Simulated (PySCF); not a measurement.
**C10H14B3N3, a rigid stack of rings: interaction energy**

What interaction energy should one expect for `B1NBNBN1` with `c1ccc2cccc-2cc1`?

Programs: PySCF 2.14.0. All values are calculated, for the isolated system unless a continuum is named. Atoms count from 0, parts from 1.

### Step 1. The system as given

30 atoms, charge 0, multiplicity 1; geometry: GFN2-xTB parts, rigid stack. Parts: 1 = atoms 0–11, `B1NBNBN1`, charge 0; 2 = atoms 12–29, `c1ccc2cccc-2cc1`, charge 0.

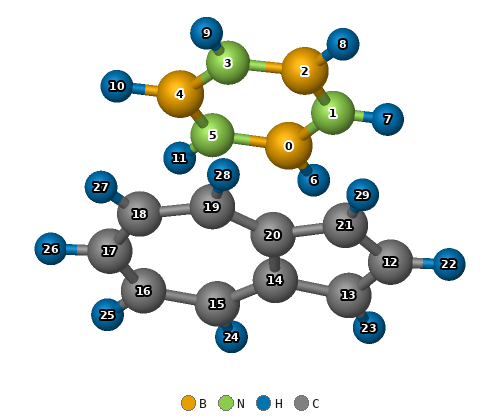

The starting geometry (boron amber, nitrogen green, hydrogen blue, carbon grey), atoms numbered.

### Step 2. Interaction energy: parallel, height 3.4, slip 0 Å, twist 0°

Job settings and geometry (Å):

```
{"job": {"kind": "inter", "xc": "BLYP", "basis": "def2-SVP", "disp": "d3bj"}, "charge": 0, "multiplicity": 1, "parts": [{"atoms": "0-11", "charge": 0, "multiplicity": 1}, {"atoms": "12-29", "charge": 0, "multiplicity": 1}]}
B      0.528711    -1.337690     0.000062
N      1.379644    -0.204546     0.000304
B      0.894212     1.126758    -0.000359
N     -0.512534     1.296634     0.000070
B     -1.423158     0.211027     0.000288
N     -0.866874    -1.092184    -0.000364
H      0.959727    -2.431094     0.000389
H      2.377133    -0.352595     0.000177
H      1.624236     2.047748     0.000191
H     -0.882833     2.234452    -0.000819
H     -2.585679     0.383398    -0.001025
H     -1.493224    -1.882452    -0.001138
C      2.670281     0.000329     3.400909
C      1.867994    -1.136728     3.404228
C      0.528131    -0.743590     3.401069
C     -0.566025    -1.587597     3.398681
C     -1.913701    -1.257631     3.396471
C     -2.501509    -0.000126     3.400814
C     -1.914145     1.257552     3.404085
C     -0.566438     1.587324     3.400104
C      0.527811     0.743503     3.397459
C      1.867601     1.136966     3.396179
H      3.746440     0.000940     3.401771
H      2.215156    -2.153908     3.409469
H     -0.334746    -2.647675     3.398366
H     -2.602282    -2.094056     3.392729
H     -3.585909     0.000235     3.401564
H     -2.603083     2.093820     3.408835
H     -0.335199     2.647329     3.399461
H      2.214734     2.154068     3.392576
```

Method: BLYP-D3(BJ)/def2-SVP interaction energy, counterpoise and uncorrected, gas phase.

Run with:

```sh
$ OMP_NUM_THREADS=1 python cluster_run.py task.json out
```

The driver reads the jobs from task.json and runs them one after another.

What it wrote:

```text
part 1, own basis, geometry of the cluster
coarse grid: 10168 points
cycle   1  E = -242.2153854230  dE =  6.527e-01  |g| = 7.275e-01  |ddm| = 3.953e+00
cycle   2  E = -241.8946232575  dE =  3.208e-01  |g| = 1.379e+00  |ddm| = 1.860e+00
cycle   3  E = -242.3391277082  dE = -4.445e-01  |g| = 1.066e-01  |ddm| = 1.284e+00
cycle   4  E = -242.3422381743  dE = -3.110e-03  |g| = 3.116e-02  |ddm| = 1.408e-01
cycle   5  E = -242.3425040976  dE = -2.659e-04  |g| = 6.170e-03  |ddm| = 4.317e-02
cycle   6  E = -242.3425138940  dE = -9.796e-06  |g| = 8.908e-04  |ddm| = 6.542e-03
final grid: 98832 points
cycle   7  E = -242.3807181856  dE = -3.975e-05  |g| = 1.063e-02  |ddm| = 3.241e-02
cycle   8  E = -242.3806467371  dE =  7.145e-05  |g| = 2.090e-02  |ddm| = 2.347e-02
cycle   9  E = -242.3807427822  dE = -9.605e-05  |g| = 4.001e-04  |ddm| = 1.570e-02
cycle  10  E = -242.3807428138  dE = -3.163e-08  |g| = 2.520e-04  |ddm| = 6.331e-04
cycle  11  E = -242.3807428277  dE = -1.386e-08  |g| = 7.215e-05  |ddm| = 2.287e-04
cycle  12  E = -242.3807428289  dE = -1.179e-09  |g| = 1.797e-05  |ddm| = 7.954e-05
cycle  13  E = -242.3807428289  dE = -8.549e-11  |g| = 2.193e-06  |ddm| = 1.886e-05
converged SCF energy = -242.3807428289

part 2, own basis, geometry of the cluster
coarse grid: 15824 points
cycle   1  E = -385.1793362525  dE =  1.436e+00  |g| = 5.746e-01  |ddm| = 6.171e+00
cycle   2  E = -384.9809146097  dE =  1.984e-01  |g| = 9.689e-01  |ddm| = 2.235e+00
cycle   3  E = -385.1926263454  dE = -2.117e-01  |g| = 4.974e-01  |ddm| = 1.877e+00
cycle   4  E = -385.2836019385  dE = -9.098e-02  |g| = 6.450e-02  |ddm| = 7.407e-01
cycle   5  E = -385.2842916239  dE = -6.897e-04  |g| = 4.566e-02  |ddm| = 1.543e-01
cycle   6  E = -385.2848026710  dE = -5.110e-04  |g| = 1.231e-02  |ddm| = 6.231e-02
cycle   7  E = -385.2848438998  dE = -4.123e-05  |g| = 3.873e-03  |ddm| = 2.104e-02
cycle   8  E = -385.2848477738  dE = -3.874e-06  |g| = 8.443e-04  |ddm| = 5.312e-03
final grid: 155056 points
cycle   9  E = -385.3812616677  dE = -6.568e-05  |g| = 8.845e-03  |ddm| = 9.996e-02
cycle  10  E = -385.3812399010  dE =  2.177e-05  |g| = 1.248e-02  |ddm| = 3.097e-02
cycle  11  E = -385.3812816604  dE = -4.176e-05  |g| = 3.131e-03  |ddm| = 1.972e-02
cycle  12  E = -385.3812843662  dE = -2.706e-06  |g| = 9.255e-04  |ddm| = 4.549e-03
cycle  13  E = -385.3812846288  dE = -2.625e-07  |g| = 3.974e-04  |ddm| = 1.718e-03
cycle  14  E = -385.3812846815  dE = -5.272e-08  |g| = 6.420e-05  |ddm| = 6.450e-04
cycle  15  E = -385.3812846821  dE = -6.517e-10  |g| = 4.320e-05  |ddm| = 1.422e-04
cycle  16  E = -385.3812846826  dE = -4.895e-10  |g| = 6.176e-06  |ddm| = 5.520e-05
converged SCF energy = -385.3812846826

part 1, own basis, relaxed alone
coarse grid: 10168 points
cycle   1  E = -242.2153847740  dE =  6.522e-01  |g| = 7.276e-01  |ddm| = 3.953e+00
cycle   2  E = -241.8946165878  dE =  3.208e-01  |g| = 1.379e+00  |ddm| = 1.861e+00
cycle   3  E = -242.3391341286  dE = -4.445e-01  |g| = 1.066e-01  |ddm| = 1.284e+00
cycle   4  E = -242.3422438268  dE = -3.110e-03  |g| = 3.115e-02  |ddm| = 1.408e-01
cycle   5  E = -242.3425097423  dE = -2.659e-04  |g| = 6.159e-03  |ddm| = 4.319e-02
cycle   6  E = -242.3425195797  dE = -9.837e-06  |g| = 6.895e-04  |ddm| = 6.508e-03
final grid: 98832 points
cycle   7  E = -242.3807194236  dE = -3.586e-05  |g| = 1.069e-02  |ddm| = 3.103e-02
cycle   8  E = -242.3806471525  dE =  7.227e-05  |g| = 2.102e-02  |ddm| = 2.351e-02
cycle   9  E = -242.3807442267  dE = -9.707e-05  |g| = 3.945e-04  |ddm| = 1.577e-02
cycle  10  E = -242.3807442551  dE = -2.838e-08  |g| = 2.506e-04  |ddm| = 5.871e-04
cycle  11  E = -242.3807442690  dE = -1.390e-08  |g| = 6.417e-05  |ddm| = 2.236e-04
cycle  12  E = -242.3807442699  dE = -9.509e-10  |g| = 1.670e-05  |ddm| = 7.416e-05
converged SCF energy = -242.3807442699

part 2, own basis, relaxed alone
coarse grid: 15824 points
cycle   1  E = -385.1793080565  dE =  1.436e+00  |g| = 5.746e-01  |ddm| = 6.172e+00
cycle   2  E = -384.9812353904  dE =  1.981e-01  |g| = 9.683e-01  |ddm| = 2.235e+00
cycle   3  E = -385.1927388468  dE = -2.115e-01  |g| = 4.970e-01  |ddm| = 1.876e+00
cycle   4  E = -385.2835542023  dE = -9.082e-02  |g| = 6.443e-02  |ddm| = 7.402e-01
cycle   5  E = -385.2842439973  dE = -6.898e-04  |g| = 4.556e-02  |ddm| = 1.543e-01
cycle   6  E = -385.2847525844  dE = -5.086e-04  |g| = 1.230e-02  |ddm| = 6.218e-02
cycle   7  E = -385.2847937623  dE = -4.118e-05  |g| = 3.848e-03  |ddm| = 2.097e-02
cycle   8  E = -385.2847975844  dE = -3.822e-06  |g| = 8.429e-04  |ddm| = 5.280e-03
final grid: 155056 points
cycle   9  E = -385.3812714483  dE = -6.408e-05  |g| = 8.840e-03  |ddm| = 9.346e-02
cycle  10  E = -385.3812511003  dE =  2.035e-05  |g| = 1.228e-02  |ddm| = 3.102e-02
cycle  11  E = -385.3812920516  dE = -4.095e-05  |g| = 2.797e-03  |ddm| = 1.956e-02
cycle  12  E = -385.3812941721  dE = -2.120e-06  |g| = 8.517e-04  |ddm| = 4.102e-03
cycle  13  E = -385.3812943776  dE = -2.055e-07  |g| = 4.163e-04  |ddm| = 1.635e-03
cycle  14  E = -385.3812944359  dE = -5.829e-08  |g| = 7.456e-05  |ddm| = 6.577e-04
cycle  15  E = -385.3812944368  dE = -9.277e-10  |g| = 5.094e-05  |ddm| = 1.679e-04
cycle  16  E = -385.3812944376  dE = -7.603e-10  |g| = 1.270e-05  |ddm| = 7.733e-05
converged SCF energy = -385.3812944376

cluster
final grid: 253888 points
cycle   1  E = -627.7566527304  dE = -6.196e-03  |g| = 2.980e-02  |ddm| = 9.802e-01
cycle   2  E = -627.7559434580  dE =  7.093e-04  |g| = 6.000e-02  |ddm| = 1.386e-01
cycle   3  E = -627.7568699870  dE = -9.265e-04  |g| = 9.920e-03  |ddm| = 9.322e-02
cycle   4  E = -627.7568945263  dE = -2.454e-05  |g| = 3.864e-03  |ddm| = 1.572e-02
cycle   5  E = -627.7568992006  dE = -4.674e-06  |g| = 1.362e-03  |ddm| = 6.507e-03
cycle   6  E = -627.7568997897  dE = -5.891e-07  |g| = 3.914e-04  |ddm| = 2.080e-03
cycle   7  E = -627.7568998276  dE = -3.791e-08  |g| = 1.053e-04  |ddm| = 5.901e-04
cycle   8  E = -627.7568998296  dE = -1.963e-09  |g| = 6.366e-05  |ddm| = 2.143e-04
cycle   9  E = -627.7568998308  dE = -1.256e-09  |g| = 1.402e-05  |ddm| = 1.075e-04
cycle  10  E = -627.7568998309  dE = -5.184e-11  |g| = 6.959e-06  |ddm| = 2.463e-05
converged SCF energy = -627.7568998309

part 1 in the basis of the cluster
final grid: 253888 points
cycle   1  E = -242.3830618794  dE = -2.332e-03  |g| = 4.779e-03  |ddm| = 6.009e-01
cycle   2  E = -242.3830540314  dE =  7.848e-06  |g| = 8.047e-03  |ddm| = 1.581e-02
cycle   3  E = -242.3830689196  dE = -1.489e-05  |g| = 1.005e-03  |ddm| = 7.561e-03
cycle   4  E = -242.3830691412  dE = -2.215e-07  |g| = 3.775e-04  |ddm| = 1.391e-03
cycle   5  E = -242.3830691782  dE = -3.698e-08  |g| = 3.750e-05  |ddm| = 3.986e-04
cycle   6  E = -242.3830691786  dE = -3.863e-10  |g| = 1.088e-05  |ddm| = 5.180e-05
converged SCF energy = -242.3830691786

part 2 in the basis of the cluster
final grid: 253888 points
cycle   1  E = -385.3834594777  dE = -2.189e-03  |g| = 4.927e-03  |ddm| = 3.312e-01
cycle   2  E = -385.3834518172  dE =  7.661e-06  |g| = 7.261e-03  |ddm| = 2.607e-02
cycle   3  E = -385.3834638637  dE = -1.205e-05  |g| = 3.325e-03  |ddm| = 1.473e-02
cycle   4  E = -385.3834674719  dE = -3.608e-06  |g| = 9.421e-04  |ddm| = 5.369e-03
cycle   5  E = -385.3834676958  dE = -2.239e-07  |g| = 5.442e-04  |ddm| = 2.022e-03
cycle   6  E = -385.3834677801  dE = -8.435e-08  |g| = 9.648e-05  |ddm| = 7.417e-04
cycle   7  E = -385.3834677822  dE = -2.089e-09  |g| = 4.017e-05  |ddm| = 1.838e-04
cycle   8  E = -385.3834677826  dE = -4.230e-10  |g| = 9.633e-06  |ddm| = 5.895e-05
converged SCF energy = -385.3834677826

Interaction energy (kcal/mol)
  counterpoise       -5.426
  uncorrected        -8.273
  dispersion part   -11.474
  deformation         0.007
  binding            -5.419

Decomposition of the uncorrected value (kcal/mol)
  electrostatic      -1.884
  Pauli               9.128
  orbital            -4.043
  dispersion        -11.474

Charge of each part in the cluster: -0.016 0.016
```

It took 7.9 min on 1 thread of Intel Xeon at 2.50GHz, shared host; peak memory 0.8 GiB.

Contacts at this geometry (a selection, picked against the atoms' radii; other short pairs can be missing):

```tsv
atoms	distance (Å)	kind (by distance and angle)	angle (°)
B2···C20	3.44	inside the van der Waals sum	–
```

The decomposition goes in steps from the parts' own densities: electrostatics between them unchanged, then the rise on making their orbitals orthogonal (called Pauli here; it holds the exchange-correlation between the parts too, so it can be small or negative at long range), then orbital relaxation, then the dispersion term. Charges of the parts share the cluster's density out in proportion to the parts' own densities.

The SCF energies in the log hold no dispersion term; the tabulated energies do.

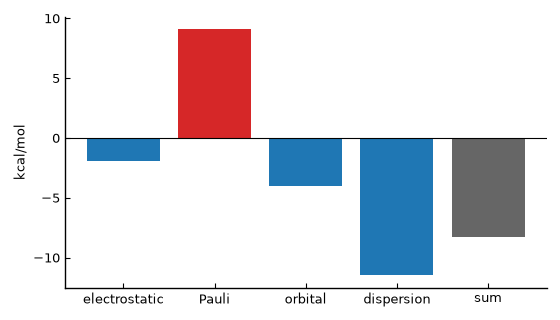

The terms of the uncorrected interaction energy.

The parts:

```tsv
part	SMILES	deformation (kcal/mol)	HOMO alone (eV)	charge in the cluster (e)
1	B1NBNBN1	0.00	-6.54	-0.016
2	c1ccc2cccc-2cc1	0.01	-4.60	0.016
```

### Step 3. Counterpoise and decomposition: parallel, height 3.4, slip 1.5 Å, twist 15°

Job settings and geometry (Å):

```
{"job": {"kind": "inter", "xc": "BLYP", "basis": "def2-SVP", "disp": "d3bj"}, "charge": 0, "multiplicity": 1, "parts": [{"atoms": "0-11", "charge": 0, "multiplicity": 1}, {"atoms": "12-29", "charge": 0, "multiplicity": 1}]}
B      0.528711    -1.337690     0.000062
N      1.379644    -0.204546     0.000304
B      0.894212     1.126758    -0.000359
N     -0.512534     1.296634     0.000070
B     -1.423158     0.211027     0.000288
N     -0.866874    -1.092184    -0.000364
H      0.959727    -2.431094     0.000389
H      2.377133    -0.352595     0.000177
H      1.624236     2.047748     0.000191
H     -0.882833     2.234452    -0.000819
H     -2.585679     0.383398    -0.001025
H     -1.493224    -1.882452    -0.001138
C      4.079208     0.691437     3.400909
C      3.598550    -0.614523     3.404228
C      2.202590    -0.581563     3.401069
C      1.364163    -1.679999     3.398681
C     -0.022995    -1.710081     3.396471
C     -0.916239    -0.647560     3.400814
C     -0.674401     0.719284     3.404085
C      0.542033     1.386632     3.400104
C      1.817394     0.854776     3.397459
C      3.009696     1.581595     3.396179
H      5.118540     0.970558     3.401771
H      4.197148    -1.507191     3.409469
H      1.861929    -2.644096     3.398366
H     -0.471630    -2.696223     3.392729
H     -1.963783    -0.927875     3.401564
H     -1.556305     1.348747     3.408835
H      0.491044     2.470368     3.399461
H      3.081755     2.653885     3.392576
```

Method: BLYP-D3(BJ)/def2-SVP interaction energy, counterpoise and uncorrected, gas phase.

What it wrote:

```text
part 1, own basis, geometry of the cluster: E = -242.3807428289 (as before)

part 2, own basis, geometry of the cluster
coarse grid: 15824 points
cycle   1  E = -385.1804902583  dE =  1.436e+00  |g| = 5.743e-01  |ddm| = 6.185e+00
cycle   2  E = -384.9834012293  dE =  1.971e-01  |g| = 9.667e-01  |ddm| = 2.234e+00
cycle   3  E = -385.1943384396  dE = -2.109e-01  |g| = 4.955e-01  |ddm| = 1.875e+00
cycle   4  E = -385.2846096877  dE = -9.027e-02  |g| = 6.419e-02  |ddm| = 7.388e-01
cycle   5  E = -385.2852976034  dE = -6.879e-04  |g| = 4.529e-02  |ddm| = 1.545e-01
cycle   6  E = -385.2857994272  dE = -5.018e-04  |g| = 1.227e-02  |ddm| = 6.189e-02
cycle   7  E = -385.2858404587  dE = -4.103e-05  |g| = 3.763e-03  |ddm| = 2.072e-02
cycle   8  E = -385.2858440999  dE = -3.641e-06  |g| = 8.370e-04  |ddm| = 5.164e-03
final grid: 155056 points
cycle   9  E = -385.3812689427  dE = -5.923e-05  |g| = 8.828e-03  |ddm| = 7.944e-02
cycle  10  E = -385.3812504182  dE =  1.852e-05  |g| = 1.200e-02  |ddm| = 3.142e-02
cycle  11  E = -385.3812905733  dE = -4.016e-05  |g| = 2.055e-03  |ddm| = 1.961e-02
cycle  12  E = -385.3812916467  dE = -1.073e-06  |g| = 6.301e-04  |ddm| = 2.905e-03
cycle  13  E = -385.3812917196  dE = -7.284e-08  |g| = 4.327e-04  |ddm| = 1.328e-03
cycle  14  E = -385.3812917838  dE = -6.422e-08  |g| = 6.743e-05  |ddm| = 6.214e-04
cycle  15  E = -385.3812917844  dE = -5.983e-10  |g| = 5.483e-05  |ddm| = 1.665e-04
cycle  16  E = -385.3812917854  dE = -9.951e-10  |g| = 8.178e-06  |ddm| = 8.149e-05
converged SCF energy = -385.3812917854

part 1, own basis, relaxed alone: E = -242.3807442699 (as before)

part 2, own basis, relaxed alone: E = -385.3812944376 (as before)

cluster
final grid: 253888 points
cycle   1  E = -627.7562535110  dE = -4.966e-03  |g| = 3.230e-02  |ddm| = 8.429e-01
cycle   2  E = -627.7530823605  dE =  3.171e-03  |g| = 1.015e-01  |ddm| = 1.800e-01
cycle   3  E = -627.7564410419  dE = -3.359e-03  |g| = 2.102e-02  |ddm| = 1.474e-01
cycle   4  E = -627.7565847595  dE = -1.437e-04  |g| = 4.285e-03  |ddm| = 3.179e-02
cycle   5  E = -627.7565895866  dE = -4.827e-06  |g| = 1.294e-03  |ddm| = 6.557e-03
cycle   6  E = -627.7565900515  dE = -4.649e-07  |g| = 5.302e-04  |ddm| = 2.463e-03
cycle   7  E = -627.7565901308  dE = -7.925e-08  |g| = 1.565e-04  |ddm| = 8.010e-04
cycle   8  E = -627.7565901367  dE = -5.917e-09  |g| = 6.936e-05  |ddm| = 2.723e-04
cycle   9  E = -627.7565901379  dE = -1.264e-09  |g| = 1.345e-05  |ddm| = 1.024e-04
cycle  10  E = -627.7565901380  dE = -3.729e-11  |g| = 6.714e-06  |ddm| = 2.407e-05
converged SCF energy = -627.7565901380

part 1 in the basis of the cluster
final grid: 253888 points
cycle   1  E = -242.3826892587  dE = -1.959e-03  |g| = 3.970e-03  |ddm| = 4.909e-01
cycle   2  E = -242.3826840014  dE =  5.257e-06  |g| = 6.663e-03  |ddm| = 1.369e-02
cycle   3  E = -242.3826941673  dE = -1.017e-05  |g| = 8.324e-04  |ddm| = 6.160e-03
cycle   4  E = -242.3826943142  dE = -1.470e-07  |g| = 3.420e-04  |ddm| = 1.176e-03
cycle   5  E = -242.3826943436  dE = -2.940e-08  |g| = 8.634e-05  |ddm| = 3.780e-04
cycle   6  E = -242.3826943449  dE = -1.292e-09  |g| = 4.313e-05  |ddm| = 9.375e-05
cycle   7  E = -242.3826943454  dE = -4.399e-10  |g| = 3.145e-06  |ddm| = 3.608e-05
converged SCF energy = -242.3826943454

part 2 in the basis of the cluster
final grid: 253888 points
cycle   1  E = -385.3833230105  dE = -2.040e-03  |g| = 4.696e-03  |ddm| = 3.660e-01
cycle   2  E = -385.3833178524  dE =  5.158e-06  |g| = 6.569e-03  |ddm| = 2.399e-02
cycle   3  E = -385.3833289305  dE = -1.108e-05  |g| = 2.180e-03  |ddm| = 1.300e-02
cycle   4  E = -385.3833302054  dE = -1.275e-06  |g| = 9.147e-04  |ddm| = 3.949e-03
cycle   5  E = -385.3833303924  dE = -1.870e-07  |g| = 5.740e-04  |ddm| = 1.859e-03
cycle   6  E = -385.3833304959  dE = -1.035e-07  |g| = 1.036e-04  |ddm| = 8.322e-04
cycle   7  E = -385.3833304990  dE = -3.032e-09  |g| = 4.085e-05  |ddm| = 2.025e-04
cycle   8  E = -385.3833304994  dE = -4.402e-10  |g| = 1.173e-05  |ddm| = 6.424e-05
converged SCF energy = -385.3833304994

Interaction energy (kcal/mol)
  counterpoise       -4.423
  uncorrected        -6.941
  dispersion part   -10.343
  deformation         0.003
  binding            -4.420

Decomposition of the uncorrected value (kcal/mol)
  electrostatic      -1.891
  Pauli               8.621
  orbital            -3.327
  dispersion        -10.343

Charge of each part in the cluster: -0.007 0.007
```

It took 6.1 min on 1 thread of Intel Xeon at 2.50GHz, shared host; peak memory 0.79 GiB.

In short: -4.42 kcal/mol with counterpoise, basis-set superposition error 2.52.

(Continued in part 2 of 3.)
